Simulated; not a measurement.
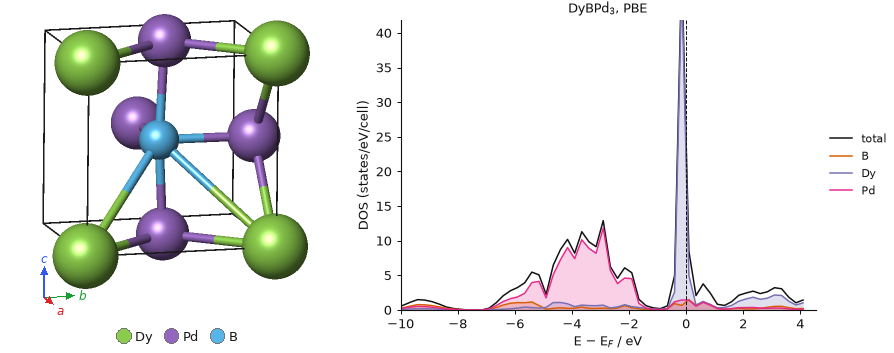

Density of states, beside the structure. Energies are counted from the Fermi level. The partial curves are projected on Löwdin-orthogonalised atomic shells.

System: DyBPd₃, space group P1, 5 atoms in the cell, a cell with substituted atoms.

Space group P1 (No. 1). a = 4.201 Å, b = 4.231 Å, c = 4.322 Å, α = 89.22°, β = 87.56°, γ = 88.72°
```tsv
atom	site	symmetry	x	y	z
Dy	1a	1	0.9757	0.9978	0.9983
Pd	1a	1	0.0235	0.4870	0.4997
Pd	1a	1	0.4985	0.5150	0.0059
Pd	1a	1	0.5081	0.9895	0.4924
B	1a	1	0.5089	0.4889	0.4965
```

Computed with an electronic-structure code: DFT with PBE, PAW plane waves, no spin polarisation, 4×4×4 k mesh, Fermi-Dirac smearing of 0.1 eV.

### What is the density of states at the Fermi level?

It is a metal. The density of states at the Fermi level isn't well fixed here: it changes fast, and within 0.3 eV it runs from 3.4 to 50 per eV and cell.

The open f shell carries no moment in this run, so this isn't likely the ground state. This magnetic state lies 748 meV an atom above the lowest one found. The structure was built from a prototype or by substitution, so it need not be a known phase. The atoms aren't at rest in this cell (largest force 0.9 eV/Å), so the relaxed material can differ. The cell is at 9 GPa in this functional. Spin-orbit coupling is left out, which matters for Dy.

Cost: the run behind this (5 atoms in its input) needed 23 s of wall time on one thread (processor not recorded). The program was a development build.
